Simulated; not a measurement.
# Calculations on BN$_{2}$H$_{6}$SCl

## 1. Relaxation

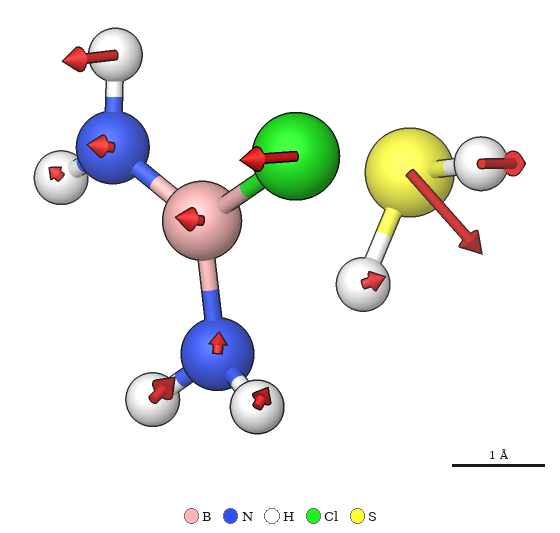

This is a relaxation of BN2H6SCl. The starting structure is drawn; red arrows show the displacements, at their true length. The two geometries are superimposed by the best rigid fit.

Style: ball-and-stick. Shown from a free direction.

The run was meant to prepare an end point of a later path (reaction) calculation, from a guessed geometry; whether the relaxed structure still is that end point isn't judged here.

These are results of RKS B3LYP/6-31G* in the program, not measurements.

Input file:
```yaml
crystal:
  periodic: [false, false, false]
  atoms:
    - { symbol: B, position_ang: [0.031156, -0.187824, 0.170094] }
    - { symbol: "N", position_ang: [0.016488, -0.351715, 1.650858] }
    - { symbol: H, position_ang: [-0.775354, -0.815978, 2.077283] }
    - { symbol: H, position_ang: [0.882446, -0.525803, 2.144964] }
    - { symbol: "N", position_ang: [1.204633, -0.036324, -0.585046] }
    - { symbol: H, position_ang: [2.108501, 0.107643, -0.157796] }
    - { symbol: H, position_ang: [1.167923, 0.245611, -1.55457] }
    - { symbol: Cl, position_ang: [-1.553025, -0.3506, -0.679076] }
    - { symbol: S, position_ang: [-0.505405, 2.845833, 0.620407] }
    - { symbol: H, position_ang: [-1.78485, 2.507486, 0.363888] }
    - { symbol: H, position_ang: [-0.371712, 1.871868, 1.585895] }
basis:
  gaussian: { orbitals: "6-31G*" }
hamiltonian:
  xc: b3lyp
relax:
  f_tol: 0.03
  max_steps: 50
```

Command:
```bash
dft run input.yaml --threads 2 --pin off --max-ram 3072MiB --backend cpu --events-out ev --progress --plain --runs-dir out
```

### Which element moves most?

Sulfur: up to 1.25 Å, against 0.83 Å for hydrogen.

### Describe the change and its energy.

After 15 accepted moves (16 points after the start) the energy has fallen by 7.30 kcal/mol. The largest force component goes from 1.8 to 0.019 eV/Å. The line search rejected the trial step at point 8 of the run, counted from 0. S9 moves most after the best rigid fit: 1.25 Å. Largest moves by element: S 1.25 Å, H 0.83 Å, Cl 0.76 Å, B 0.37 Å, N 0.34 Å. Among the contacts that change: B1–N2 1.490 → 1.421 Å, S9–H11 1.378 → 1.358 Å. The run took 43 s on 2 threads of AMD EPYC 7B13 (Zen 3), with other jobs on the host, peak memory 0.23 GiB.

Limits of the set-up: the start holds two separate molecules, 2.3 Å apart at their closest, whose relative position is a soft coordinate and is computed without a dispersion correction.

## 2. Relaxation

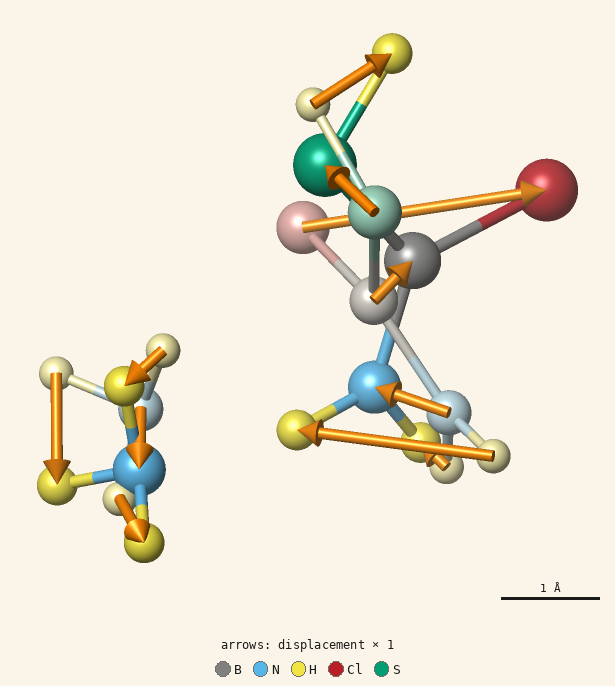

This is a relaxation of BN2H6SCl. The starting structure is drawn faded, the final one solid; orange arrows show the displacements, at their true length. The two geometries are superimposed by the best rigid fit.

A ball-and-stick model, seen at a tilt.

The run was meant to prepare an end point of a later path (reaction) calculation, from a guessed geometry; whether the relaxed structure still is that end point isn't judged here.

The calculation used RKS B3LYP/6-31G* in the program. Settings: no spin polarisation; force threshold 0.03 eV/Å; at most 50 steps.

What did the optimiser do to the structure, and how much energy did it gain?

The Cl atom moves most after the best rigid fit: 2.57 Å. Largest moves by element: Cl 2.57 Å, H 2.12 Å, S 0.87 Å, N 0.85 Å, B 0.59 Å. Some distances before and after: B–S 1.878 → 1.846 Å, H–N 1.010 → 1.029 Å, H–N 1.037 → 1.020 Å, B–N 1.396 → 1.385 Å. The energy falls by 42.5 kJ/mol in 28 accepted moves (31 points after the start). Largest force component: 0.74 eV/Å at the start, 0.012 eV/Å at the end. The line search rejected the trial steps at points 8, 10, 26 of the run, counted from 0. The forces were under the threshold at step 9 (counted from 0), but the run went on from there.

Limits of the set-up: the start holds two separate molecules, 2.6 Å apart at their closest, whose relative position is a soft coordinate and is computed without a dispersion correction.

## 3. Path

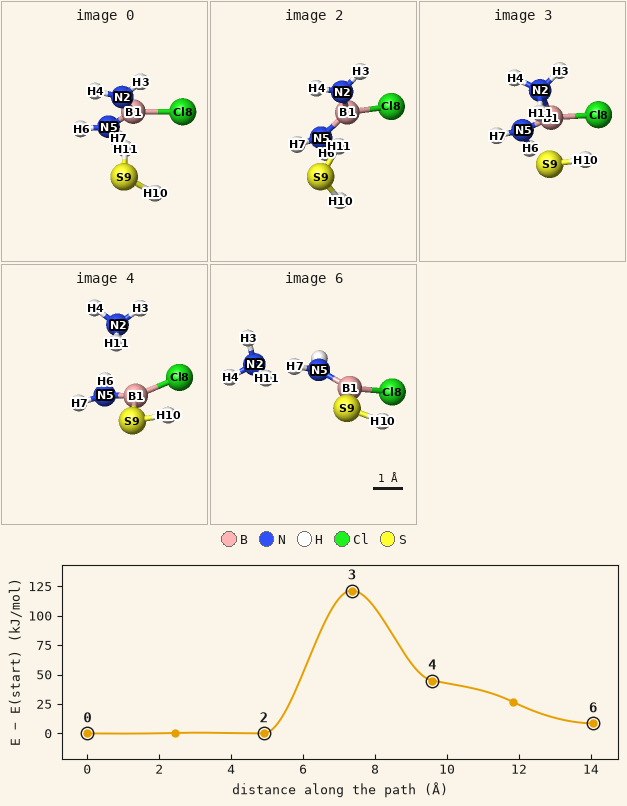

A search for the minimum-energy path of BN₂H₆SCl, made up at the start of BN$_{2}$H$_{4}$Cl and H₂S by the nudged elastic band. Images are numbered from 0 (start) to 6 (end). The picture is a ball-and-stick view, seen from a free direction.

Computed with RKS B3LYP/6-31G* in the program. Set-up: 5 movable images; climbing image; force threshold 0.05 eV/Å; iteration limit 60; starting path through a guess of the saddle point.

What happens along the path, and what is the barrier?

Breaking: B1–N2 (1.42 → 1.55 at the top → 3.77 Å), S9–H11 (1.36 → 1.87 at the top → 3.12 Å). Forming: B1–S9 (4.29 → 2.75 at the top → 1.85 Å), N2–H11 (2.32 → 1.15 at the top → 1.02 Å). The highest point, image 3, lies 121.5 kJ/mol above the start and 113.0 kJ/mol above the end; the end is at +8.5 kJ/mol relative to the start. The band converged in 38 iterations, with a climbing image at the top.

Limits of the set-up: the start holds two separate molecules, 2.3 Å apart at their closest, whose relative position is a soft coordinate and is computed without a dispersion correction.
